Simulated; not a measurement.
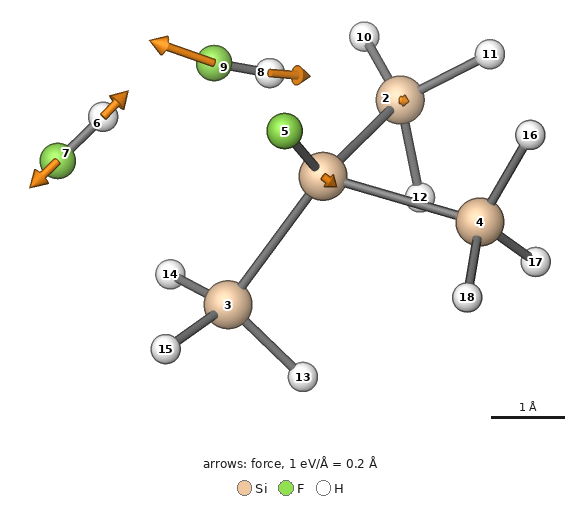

Starting geometry of Si4H11F3 (started from a transition state, displaced along its imaginary mode) with the computed forces as orange arrows. A ball-and-stick model, seen from a free direction.

These are results of RKS PBE0-D4/def2-TZVP, not measurements. Set-up: force threshold 0.005 eV/Å; at most 200 steps.

Q: Is this structure relaxed? If not, where do the atoms go?

A: It isn't relaxed: the largest force vector, on an F atom, is 5.13 eV/Å. The final displacements have little in common with the starting forces (cosine between the two patterns 0.17). The atom that moves furthest after the best rigid fit is an F atom (1.25 Å). By element the largest moves are F 1.25 Å, H 1.17 Å, Si 0.54 Å. Near-neighbour distances that change, for instance: F–Si 2.289 → 3.837 Å, H–Si 2.008 → 3.374 Å, H–Si 1.990 → 2.781 Å, Si–Si 2.504 → 2.350 Å. Among the angles between lasting bonds that change: Si–Si–F 132.0° → 106.1°, Si–Si–H 134.7° → 109.8°, Si–Si–Si 86.8° → 109.0°. The energy falls by 146.3 kJ/mol in 20 accepted moves (21 points after the start). Largest force component: 4.5 eV/Å at the start, 0.0046 eV/Å at the end. The line search rejected the trial step at point 9 of the run, counted from 0. The forces were under the threshold at step 16 (counted from 0), but the run went on from there. The run took about 50 s of wall time on a shared GPU.

Hardware used: one NVIDIA H100 GPU, with 4 threads of AMD EPYC 7R13. The host and GPU were shared with other jobs. The program was a development build.
